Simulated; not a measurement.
## GaNH4Cl2O: geometry relaxation

GaNH4Cl2O, computed with RKS PBE-D4/def2-SVP.

The input holds or restrains some coordinates. It belongs to a series of runs on one base structure; here: pulled along the bonds that form and break, towards end B. Figures and captions count atoms from 1; the log counts them from 0 in places.

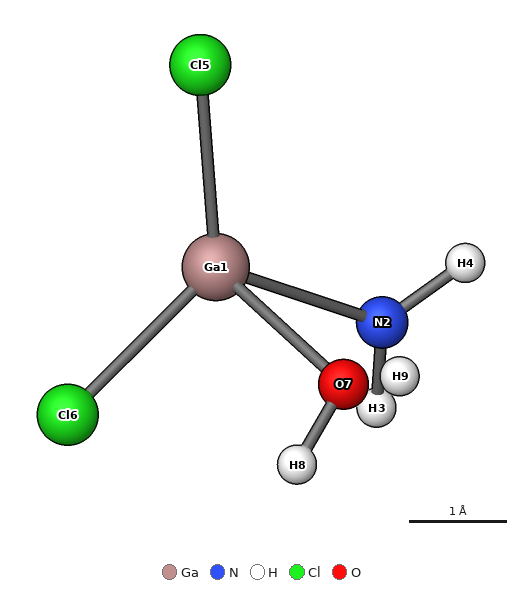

**Figure 1.** The starting structure (ball-and-stick view, seen at a tilt; atoms are numbered from 1 in the order of the input). Sticks mark near contacts. Bond lengths as drawn: Cl–Ga 2.24 Å, Ga–N 2.28 Å, Ga–O 2.09 Å, H–N 1.06 Å and H–O 1.01 Å.

**The input**
```yaml
crystal:
  periodic: [false, false, false]
  atoms:
    - { symbol: Ga, position_ang: [0.0, 0.0, 0.0] }
    - { symbol: "N", position_ang: [0.0, 0.0, 2.28] }
    - { symbol: H, position_ang: [-0.877, -0.2713, 2.81] }
    - { symbol: H, position_ang: [0.877, 0.2713, 2.81] }
    - { symbol: Cl, position_ang: [1.9398, 0.0, -1.12] }
    - { symbol: Cl, position_ang: [-1.9398, 0.0, -1.12] }
    - { symbol: O, position_ang: [-0.6081, 1.8879, 0.659] }
    - { symbol: H, position_ang: [-1.5382, 2.0813, 0.316] }
    - { symbol: H, position_ang: [-0.3905, 1.2125, 1.8185] }
basis:
  gaussian: { orbitals: def2-SVP }
hamiltonian:
  xc: pbe
  dispersion: d4
relax:
  f_tol: 0.15
  max_steps: 25
  restrain:
    - { distance: [0, 6], at: 1.79, k: 30.0 }
    - { distance: [8, 1], at: 1.06, k: 30.0 }
    - { distance: [0, 1], at: 3.13, k: 30.0 }
    - { distance: [8, 6], at: 2.21, k: 30.0 }
```

Run on 4 threads of Arm Neoverse V2, 24 GiB of memory available, shared host.

Run as:
```bash
dft run input.yaml --threads 4 --pin off --max-ram 5120MiB --backend cpu --events-out ev --progress --plain --runs-dir out
```

**What the program printed**
```
The last accepted step is kept in [file] (removed where the run ends without a failure and the disk answers)
Engine: dft, aarch64-unknown-linux-gnu
Functional definition: PBE
  parameter kappa = 0.804
  parameter beta = 0.06672455060314922
  exchange = pbe_x(kappa = kappa, mu = beta*pi^2/3)
  correlation = pbe_c(beta = beta)
1292 factors; their error is unknown
mean field evaluation 1: about -80977.0475 eV, gradient 8.0e1 eV
mean field evaluation 2: about -80865.1064 eV, gradient 2.0e2 eV
mean field evaluation 4: about -80987.8802 eV, gradient 2.2e1 eV
mean field evaluation 8: about -80988.9757 eV, gradient 2.1e-1 eV
mean field evaluation 16: about -80988.9090 eV, gradient 2.3e-3 eV
mean field -80988.90895040 eV, -2976.2875076731 hartree, gradient 1.2e-5 eV, S^2 0.000000; 0 other end points of the search recorded, 0 dependent functions left out
the calculation of the forces begins
reference -80988.90898964 eV, -2976.2875091151 hartree; 42, 42 occupied and 74, 74 virtual orbitals, 1292 factors
relax step   1: F+E_penalty+E_count = -80989.13940871 eV  Δ(F+E_penalty+E_count) = +0.000e0 eV  max|allowed force component| = 2.263e0 eV/Å  E_restraint = 24.34479684 eV  max|allowed force component, restraints' pulls added| = 2.453e1 eV/Å  Δτ_max = 0.0000 Å  (30 SCF iters, accepted)
  distance Ga 0 - O 6 = 2.0900 Å
  distance H 8 - N 1 = 1.3549 Å
  distance Ga 0 - N 1 = 2.2800 Å
  distance H 8 - O 6 = 1.3594 Å
these checks for a lower state are left out or cut short: starts, cluster_reference, orbital_swaps, neighbouring_geometries, increment
1292 factors; their error is unknown
mean field -80988.97606598 eV, -2976.2899741251 hartree, gradient 1.5e-5 eV, S^2 0.000000; 0 other end points of the search recorded, 0 dependent functions left out
the calculation of the forces begins
reference -80988.97610492 eV, -2976.2899755561 hartree; 42, 42 occupied and 74, 74 virtual orbitals, 1292 factors
relax step   2: F+E_penalty+E_count = -80989.20283051 eV  Δ(F+E_penalty+E_count) = -6.342e-2 eV  max|allowed force component| = 3.995e0 eV/Å  E_restraint = 9.84251484 eV  max|allowed force component, restraints' pulls added| = 1.625e1 eV/Å  Δτ_max = 0.1946 Å  (37 SCF iters, accepted)
  distance Ga 0 - O 6 = 1.9949 Å
  distance H 8 - N 1 = 1.1947 Å
  distance Ga 0 - N 1 = 2.5803 Å
  distance H 8 - O 6 = 1.6679 Å
these checks for a lower state are left out or cut short: starts, cluster_reference, orbital_swaps, neighbouring_geometries, increment
1292 factors; their error is unknown
mean field evaluation 32: about -80989.1333 eV, gradient 1.4e-1 eV
mean field -80989.13338452 eV, -2976.2957554750 hartree, gradient 6.7e-6 eV, S^2 0.000000; 0 other end points of the search recorded, 0 dependent functions left out
the calculation of the forces begins
reference -80989.13342330 eV, -2976.2957568998 hartree; 42, 42 occupied and 74, 74 virtual orbitals, 1292 factors
relax step   3: F+E_penalty+E_count = -80989.35590568 eV  Δ(F+E_penalty+E_count) = -1.531e-1 eV  max|allowed force component| = 3.267e0 eV/Å  E_restraint = 2.12799410 eV  max|allowed force component, restraints' pulls added| = 6.547e0 eV/Å  Δτ_max = 0.1948 Å  (36 SCF iters, accepted)
  distance Ga 0 - O 6 = 1.8860 Å
  distance H 8 - N 1 = 1.0352 Å
  distance Ga 0 - N 1 = 2.8344 Å
  distance H 8 - O 6 = 1.9987 Å
these checks for a lower state are left out or cut short: starts, cluster_reference, orbital_swaps, neighbouring_geometries, increment
1292 factors; their error is unknown
mean field -80989.44130624 eV, -2976.3070713894 hartree, gradient 2.6e-5 eV, S^2 0.000000; 0 other end points of the search recorded, 0 dependent functions left out
the calculation of the forces begins
reference -80989.44134562 eV, -2976.3070728365 hartree; 42, 42 occupied and 74, 74 virtual orbitals, 1292 factors
relax step   4: F+E_penalty+E_count = -80989.65620853 eV  Δ(F+E_penalty+E_count) = -3.003e-1 eV  max|allowed force component| = 2.396e0 eV/Å  E_restraint = 0.11584826 eV  max|allowed force component, restraints' pulls added| = 1.566e0 eV/Å  Δτ_max = 0.1996 Å  (35 SCF iters, accepted)
  distance Ga 0 - O 6 = 1.8051 Å
  distance H 8 - N 1 = 1.0340 Å
  distance Ga 0 - N 1 = 3.0523 Å
  distance H 8 - O 6 = 2.1821 Å
these checks for a lower state are left out or cut short: starts, cluster_reference, orbital_swaps, neighbouring_geometries, increment
1292 factors; their error is unknown
mean field -80989.71478071 eV, -2976.3171213908 hartree, gradient 2.4e-5 eV, S^2 0.000000; 0 other end points of the search recorded, 0 dependent functions left out
the calculation of the forces begins
reference -80989.71482053 eV, -2976.3171228542 hartree; 42, 42 occupied and 74, 74 virtual orbitals, 1292 factors
relax step   5: F+E_penalty+E_count = -80989.92675696 eV  Δ(F+E_penalty+E_count) = -2.705e-1 eV  max|allowed force component| = 3.823e0 eV/Å  E_restraint = 0.00618676 eV  max|allowed force component, restraints' pulls added| = 3.354e0 eV/Å  Δτ_max = 0.1948 Å  (35 SCF iters, accepted)
  distance Ga 0 - O 6 = 1.8005 Å
  distance H 8 - N 1 = 1.0479 Å
  distance Ga 0 - N 1 = 3.1176 Å
  distance H 8 - O 6 = 2.2115 Å
these checks for a lower state are left out or cut short: starts, cluster_reference, orbital_swaps, neighbouring_geometries, increment
1292 factors; their error is unknown
mean field -80989.89751108 eV, -2976.3238366081 hartree, gradient 1.5e-5 eV, S^2 0.000000; 0 other end points of the search recorded, 0 dependent functions left out
the calculation of the forces begins
reference -80989.89755182 eV, -2976.3238381051 hartree; 42, 42 occupied and 74, 74 virtual orbitals, 1292 factors
relax step   6: F+E_penalty+E_count = -80990.10919417 eV  Δ(F+E_penalty+E_count) = -1.824e-1 eV  max|allowed force component| = 2.424e0 eV/Å  E_restraint = 0.00579800 eV  max|allowed force component, restraints' pulls added| = 2.009e0 eV/Å  Δτ_max = 0.2000 Å  (29 SCF iters, accepted)
  distance Ga 0 - O 6 = 1.7998 Å
  distance H 8 - N 1 = 1.0479 Å
  distance Ga 0 - N 1 = 3.1194 Å
  distance H 8 - O 6 = 2.2156 Å
these checks for a lower state are left out or cut short: starts, cluster_reference, orbital_swaps, neighbouring_geometries, increment
1292 factors; their error is unknown
mean field evaluation 64: about -80989.9177 eV, gradient 2.0e-3 eV
mean field -80989.91772776 eV, -2976.3245795573 hartree, gradient 2.1e-5 eV, S^2 0.000000; 0 other end points of the search recorded, 0 dependent functions left out
the calculation of the forces begins
reference -80989.91776970 eV, -2976.3245810984 hartree; 42, 42 occupied and 74, 74 virtual orbitals, 1292 factors
relax step   7: F+E_penalty+E_count = -80990.12898699 eV  Δ(F+E_penalty+E_count) = -1.979e-2 eV  max|allowed force component| = 1.306e0 eV/Å  E_restraint = 0.00824530 eV  max|allowed force component, restraints' pulls added| = 1.306e0 eV/Å  Δτ_max = 0.1955 Å  (29 SCF iters, accepted)
  distance Ga 0 - O 6 = 1.8050 Å
  distance H 8 - N 1 = 1.0547 Å
  distance Ga 0 - N 1 = 3.1135 Å
  distance H 8 - O 6 = 2.2149 Å
these checks for a lower state are left out or cut short: starts, cluster_reference, orbital_swaps, neighbouring_geometries, increment
1292 factors; their error is unknown
mean field -80990.01542041 eV, -2976.3281696957 hartree, gradient 8.9e-6 eV, S^2 0.000000; 0 other end points of the search recorded, 0 dependent functions left out
the calculation of the forces begins
reference -80990.01546213 eV, -2976.3281712291 hartree; 42, 42 occupied and 74, 74 virtual orbitals, 1292 factors
relax step   8: F+E_penalty+E_count = -80990.22878772 eV  Δ(F+E_penalty+E_count) = -9.980e-2 eV  max|allowed force component| = 6.168e-1 eV/Å  E_restraint = 0.01106301 eV  max|allowed force component, restraints' pulls added| = 4.101e-1 eV/Å  Δτ_max = 0.1629 Å  (29 SCF iters, accepted)
  distance Ga 0 - O 6 = 1.7986 Å
  distance H 8 - N 1 = 1.0469 Å
  distance Ga 0 - N 1 = 3.1086 Å
  distance H 8 - O 6 = 2.2156 Å
these checks for a lower state are left out or cut short: starts, cluster_reference, orbital_swaps, neighbouring_geometries, increment
1292 factors; their error is unknown
mean field -80990.02668822 eV, -2976.3285837803 hartree, gradient 8.7e-6 eV, S^2 0.000000; 0 other end points of the search recorded, 0 dependent functions left out
the calculation of the forces begins
reference -80990.02673007 eV, -2976.3285853182 hartree; 42, 42 occupied and 74, 74 virtual orbitals, 1292 factors
relax step   9: F+E_penalty+E_count = -80990.23862542 eV  Δ(F+E_penalty+E_count) = -9.838e-3 eV  max|allowed force component| = 7.641e-1 eV/Å  E_restraint = 0.01163206 eV  max|allowed force component, restraints' pulls added| = 1.065e-1 eV/Å  Δτ_max = 0.1481 Å  (28 SCF iters, accepted)
  distance Ga 0 - O 6 = 1.7961 Å
  distance H 8 - N 1 = 1.0448 Å
  distance Ga 0 - N 1 = 3.1081 Å
  distance H 8 - O 6 = 2.2154 Å
1292 factors; their error is unknown
mean field evaluation 96: about -80990.0267 eV, gradient 1.6e-3 eV
```

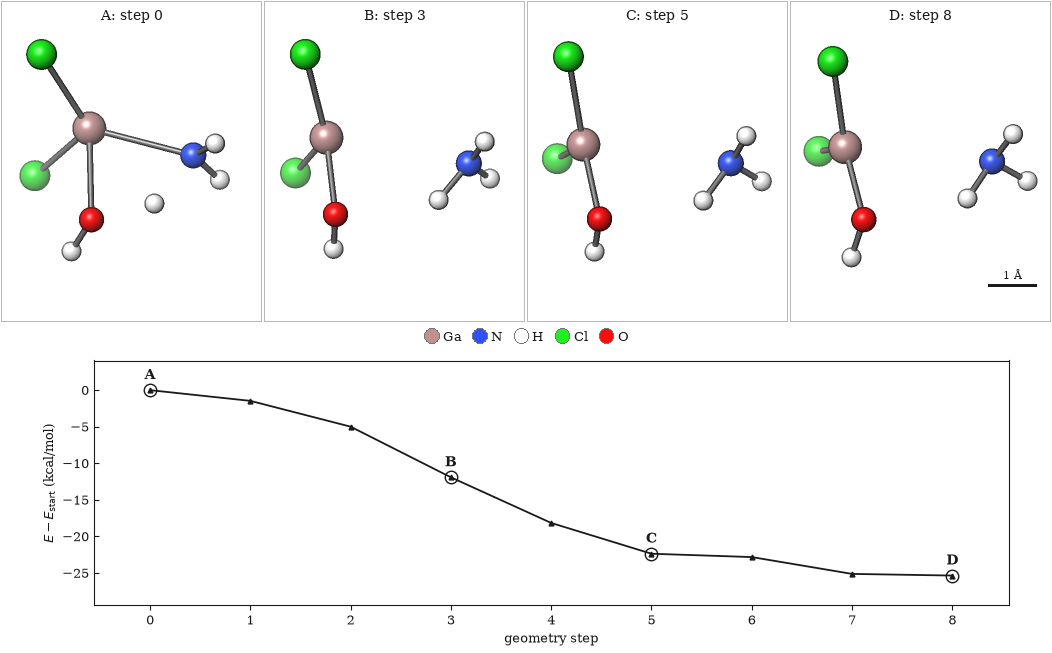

**Figure 2.** Frames of the restrained relaxation (ball-and-stick view, seen at a tilt) above the curves, on which the letters mark them (the first geometry is step 0 here and step 1 in the log).

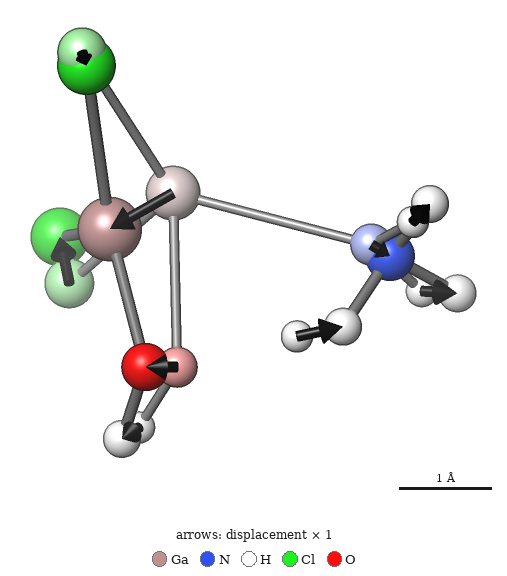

**Figure 3.** Start (faint) and end (solid) with the displacements as black arrows, at true length (ball-and-stick view, seen at a tilt). The two geometries are laid on each other by the best rigid fit. After 8 geometry steps the energy has fallen by 25.3 kcal/mol. Largest force component: 2.3 eV/Å at the start, 0.76 eV/Å at the end. The largest move after the best rigid fit is that of Ga1, 0.80 Å. By element the largest moves are Ga 0.80 Å, Cl 0.63 Å, H 0.52 Å, O 0.36 Å, N 0.24 Å. Among the contacts that change: Ga1–N2 2.280 → 3.108 Å, N2–H9 1.355 → 1.045 Å, Ga1–O7 2.090 → 1.796 Å, Ga1–Cl5 2.240 → 2.143 Å. New bonds form: N2–H9 (1.35 → 1.04 Å). Among the angles that change: Cl6–Ga1–O7 84.6° → 119.8°, H3–N2–H4 120.0° → 108.7°, Cl5–Ga1–O7 114.2° → 118.0°. (Atoms are counted from 1 in the order of the input.)

```
mean field -80990.02668822 eV, -2976.3285837803 hartree, gradient 9.7e-6 eV, S^2 0.000000; 1 other end points of the search recorded, 0 dependent functions left out
the calculation of the forces begins
reference -80990.02673007 eV, -2976.3285853182 hartree; 42, 42 occupied and 74, 74 virtual orbitals, 1292 factors
Total energy: -80990.23866727 eV, -2976.3363738667 hartree
Atom 0 at    -0.237574     0.523135    -0.555548 Å, force     0.065674    -0.255823     0.546411 eV/Å
Atom 1 at    -0.081186     0.031375     2.509431 Å, force    -0.079530     0.546684    -0.764110 eV/Å
Atom 2 at    -0.767315    -0.256837     3.218586 Å, force     0.084488     0.031654    -0.057194 eV/Å
Atom 3 at     0.861055    -0.055224     2.909580 Å, force    -0.068061    -0.009941     0.045945 eV/Å
Atom 4 at     1.784782     0.014018    -1.049376 Å, force    -0.006310    -0.009200     0.021581 eV/Å
Atom 5 at    -1.896950    -0.548014    -1.404940 Å, force    -0.043414    -0.037745    -0.030189 eV/Å
Atom 6 at    -0.526833     2.053851     0.338474 Å, force    -0.069313     0.337253    -0.037013 eV/Å
Atom 7 at    -1.438752     2.378684     0.200510 Å, force     0.059111    -0.077546     0.034605 eV/Å
Atom 8 at    -0.234027     1.040713     2.286781 Å, force     0.057356    -0.525335     0.239963 eV/Å
Dipole moment:    -0.243235     0.245306     0.553825 e Å
```

**Trajectory as extended XYZ (Å, eV, eV/Å), 9 frames, from step=1 to step=9**
```
9
Properties=species:S:1:pos:R:3:forces:R:3 step=1 energy=-80989.13941
Ga    0.0000    0.0000    0.0000   -0.5057   2.2632   0.9282
N     0.0000    0.0000    2.2800   -0.6024   2.1858  -1.4961
H    -0.8770   -0.2713    2.8100    1.5372  -0.0531  -0.2542
H     0.8770    0.2713    2.8100   -1.1966  -0.9837  -0.2296
Cl    1.9398    0.0000   -1.1200   -0.9540  -0.2523   0.7503
Cl   -1.9398    0.0000   -1.1200    0.3719  -0.9175   0.0701
O    -0.6081    1.8879    0.6590    0.1088  -0.6067   0.0782
H    -1.5382    2.0813    0.3160    1.2799  -0.5210   0.5169
H    -0.3905    1.2125    1.8185   -0.0391  -1.1148  -0.3639
9
Properties=species:S:1:pos:R:3:forces:R:3 step=2 energy=-80989.20283
Ga   -0.0247    0.0982   -0.1661   -0.4826   2.5489   1.3323
N    -0.0138    0.0466    2.4136   -1.0386   3.1494  -3.9952
H    -0.8785   -0.2787    2.8387    0.4480  -0.5151   0.9898
H     0.8833    0.2652    2.8392   -0.0707  -0.6321   0.9975
Cl    1.9371   -0.0020   -1.1191   -0.4843  -0.2563   0.4162
Cl   -1.9517   -0.0124   -1.1324   -0.5029  -1.1652  -0.5621
O    -0.5915    1.8873    0.5100    0.7576  -0.5788   0.3779
H    -1.5418    2.0797    0.3096    0.6807  -0.4720  -0.1307
H    -0.3552    1.0978    1.9601    0.6928  -2.0788   0.5743
9
Properties=species:S:1:pos:R:3:forces:R:3 step=3 energy=-80989.35591
Ga   -0.0517    0.2121   -0.3172   -0.0908   2.1085   1.2837
N    -0.0291    0.0887    2.5145   -0.4246   1.3435  -3.2668
H    -0.8818   -0.2959    2.8720    0.0551  -0.9311   1.3803
H     0.8941    0.2552    2.8715    0.3717  -0.7284   1.3060
Cl    1.9335   -0.0067   -1.1156   -0.1930  -0.2501   0.2115
Cl   -1.9749   -0.0406   -1.1529   -1.1451  -1.3383  -0.8759
O    -0.5654    1.8972    0.3562    0.6929   0.0992   0.4811
H    -1.5371    2.0696    0.2980    0.6645  -0.4992  -0.2473
H    -0.3245    1.0021    2.1269    0.0693   0.1960  -0.2726
9
Properties=species:S:1:pos:R:3:forces:R:3 step=4 energy=-80989.65621
Ga   -0.0810    0.3537   -0.4546   -0.1591   0.5990   0.5774
N    -0.0349    0.0979    2.5866   -0.5384   1.2364  -2.3956
H    -0.8786   -0.3531    2.9411    0.8018  -0.4400   0.8876
H     0.9175    0.2110    2.9342   -0.3905  -0.7546   0.8510
Cl    1.9273   -0.0185   -1.1114   -0.2075  -0.1730   0.0990
Cl   -2.0359   -0.1351   -1.2100   -0.2940  -0.8587  -0.3704
O    -0.5180    1.9530    0.2595    0.0012   0.7139   0.5783
H    -1.5018    2.0534    0.2852    0.6290  -0.2296  -0.2134
H    -0.3313    1.0194    2.2230    0.1575  -0.0935  -0.0139
9
Properties=species:S:1:pos:R:3:forces:R:3 step=5 energy=-80989.92676
Ga   -0.1289    0.4723   -0.5254   -0.3005  -0.2074   0.3911
N    -0.0385    0.0849    2.5668   -0.4398   2.4686  -3.8225
H    -0.7935   -0.3635    2.9784   -1.4785  -1.4467   1.6786
H     0.8543    0.1503    2.9619    1.6210  -0.3484   1.3779
Cl    1.8753   -0.0464   -1.0969   -0.2191  -0.0526   0.0277
Cl   -2.0366   -0.3202   -1.2708    0.4789  -0.1102   0.0672
O    -0.4749    2.0339    0.3013   -0.3032   0.3253   0.0785
H    -1.4555    2.1247    0.2631    0.3385   0.0789   0.0062
H    -0.3384    1.0457    2.2751    0.3027  -0.7075   0.1954
9
Properties=species:S:1:pos:R:3:forces:R:3 step=6 energy=-80990.10919
Ga   -0.1355    0.5318   -0.5284   -0.3756  -0.4319   0.3319
N    -0.0860    0.0615    2.5550   -0.6730   1.4504  -2.4242
H    -0.8161   -0.2762    3.1570   -0.0875  -0.4556   0.7953
H     0.8727    0.0344    2.8498    0.5747  -0.2704   0.7931
Cl    1.8410   -0.0459   -1.1084   -0.0226   0.0069   0.0514
Cl   -1.9403   -0.4133   -1.3199    0.3397   0.0379   0.0918
O    -0.4899    2.0817    0.3150   -0.2269   0.2234   0.0118
H    -1.4688    2.1657    0.2699    0.2349   0.1121   0.0553
H    -0.3138    1.0419    2.2636    0.2363  -0.6730   0.2936
9
Properties=species:S:1:pos:R:3:forces:R:3 step=7 energy=-80990.12899
Ga   -0.1729    0.5679   -0.5548   -0.4546  -0.5355   0.3590
N    -0.1375    0.0473    2.5147   -1.1552   0.7244  -0.0228
H    -0.7923   -0.1826    3.3269    1.3062   0.1434  -1.0924
H     0.8615   -0.0903    2.7315   -0.3738   0.0329   0.3786
Cl    1.8103   -0.0229   -1.0838    0.1040   0.0245   0.0400
Cl   -1.8695   -0.5279   -1.4019    0.3555   0.2761   0.1829
O    -0.4884    2.1015    0.3432   -0.2499   0.0634  -0.2175
H    -1.4616    2.2214    0.2862    0.1591   0.1394   0.1148
H    -0.2864    1.0674    2.2915    0.3086  -0.8686   0.2574
9
Properties=species:S:1:pos:R:3:forces:R:3 step=8 energy=-80990.22879
Ga   -0.2516    0.5366   -0.5733    0.3097  -0.3100   0.6128
N    -0.0725    0.0559    2.4927   -0.4236   0.5325  -0.6103
H    -0.7392   -0.2452    3.2264    0.4101   0.1065  -0.2343
H     0.8948   -0.0239    2.8328   -0.1768  -0.0135   0.1060
Cl    1.7807   -0.0641   -0.9289   -0.0851   0.0414  -0.0272
Cl   -1.9000   -0.4886   -1.4900   -0.0747  -0.0350  -0.0344
O    -0.5202    2.0736    0.3215   -0.1904   0.2154  -0.0831
H    -1.4778    2.2733    0.2969    0.0621   0.0795   0.0245
H    -0.2511    1.0642    2.2754    0.1688  -0.6168   0.2461
9
Properties=species:S:1:pos:R:3:forces:R:3 step=9 energy=-80990.23862
Ga   -0.2376    0.5231   -0.5555    0.0657  -0.2558   0.5464
N    -0.0812    0.0314    2.5094   -0.0795   0.5467  -0.7641
H    -0.7673   -0.2568    3.2186    0.0845   0.0317  -0.0572
H     0.8611   -0.0552    2.9096   -0.0681  -0.0099   0.0459
Cl    1.7848    0.0140   -1.0494   -0.0063  -0.0092   0.0216
Cl   -1.8969   -0.5480   -1.4049   -0.0434  -0.0377  -0.0302
O    -0.5268    2.0539    0.3385   -0.0693   0.3373  -0.0370
H    -1.4388    2.3787    0.2005    0.0591  -0.0775   0.0346
H    -0.2340    1.0407    2.2868    0.0574  -0.5253   0.2400
```

**Results in brief**

- outcome: converged under the restraints of the input
- total energy: −80990.2387 eV
- mean-field energy: −80990.0267 eV
- largest force (length of the vector) at the end, held atoms and coordinates included: 0.943 eV/Å
- wall time: 13 s (CPU time 48 s)
- peak memory: 0.18 GiB
